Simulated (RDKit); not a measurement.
# Single-point calculation of CH$_{4}$F$_{2}$Sn

System: CH$_{4}$F$_{2}$Sn, SMILES F[CH](F)[SnH3].
Method: UFF (RDKit 2026.09.1).

The geometry comes from this level: GFN2-xTB.

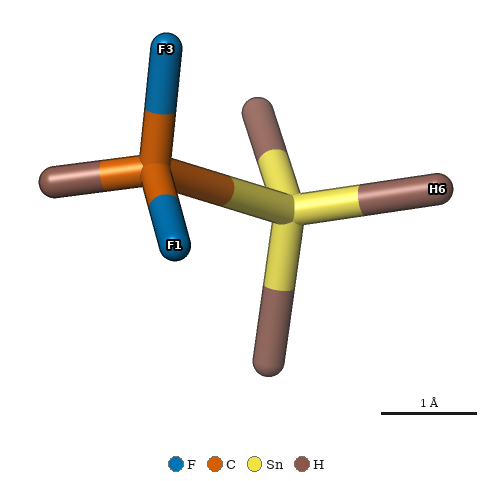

Fig. 1: The structure (stick view, seen at a tilt; atoms are numbered from 1 in the order of the input). Sticks mark near contacts. Bond lengths as drawn: C–F 1.35 Å, C–H 1.10 Å, C–Sn 2.23 Å and H–Sn 1.66 Å.

**Results in brief**

- outcome: converged
- total energy: 0.009640 hartree
- largest force: 2.439 eV/Å
- hardware: 1 thread of Arm Neoverse V2, 24 GiB of memory available, shared host
- peak memory: 0.074 GiB

**The input (ff.py)**
```python
# UFF energy with RDKit
import json
import numpy as np
from rdkit import Chem
from rdkit.Chem import AllChem

mol = Chem.MolFromMolFile("mol.sdf", removeHs=False)
symbols = [a.GetSymbol() for a in mol.GetAtoms()]
start = mol.GetConformer().GetPositions().copy()

ff = AllChem.UFFGetMoleculeForceField(mol)
e = ff.CalcEnergy()
g = np.array(ff.CalcGrad()).reshape(-1, 3)
print(f"UFF energy {e:.5f} kcal/mol, gradient norm {np.linalg.norm(g):.4f} kcal/mol/angstrom")
json.dump(dict(symbols=symbols, start=start.tolist(), energy=e, gradient=g.tolist()), open("results.json", "w"))
```

**File mol.sdf**
```

     RDKit          3D

  8  7  0  0  0  0  0  0  0  0999 V2000
    1.6257    1.2440   -0.1834 F   0  0  0  0  0  0  0  0  0  0  0  0
    1.1317    0.0208    0.1154 C   0  0  0  0  0  0  0  0  0  0  0  0
    1.4893   -0.2297    1.3960 F   0  0  0  0  0  0  0  0  0  0  0  0
   -1.0800   -0.0618   -0.1509 Sn  0  0  0  0  0  4  0  0  0  0  0  0
    1.6606   -0.7040   -0.5150 H   0  0  0  0  0  0  0  0  0  0  0  0
   -1.8028    1.0568    0.8346 H   0  0  0  0  0  0  0  0  0  0  0  0
   -1.4271    0.2653   -1.7444 H   0  0  0  0  0  0  0  0  0  0  0  0
   -1.5973   -1.5914    0.2476 H   0  0  0  0  0  0  0  0  0  0  0  0
  2  1  1  0
  3  2  1  0
  4  2  1  0
  5  2  1  0
  6  4  1  0
  7  4  1  0
  8  4  1  0
M  END
$$$$
```

Run as:
```bash
python ff.py
```

**The program's output**
```
UFF energy 6.04948 kcal/mol, gradient norm 83.7308 kcal/mol/angstrom
```

The RDKit run behind this (8 atoms in its input) needed 0.16 s of wall time on one thread of Arm Neoverse V2. The machine was shared with other jobs, which can slow a run.
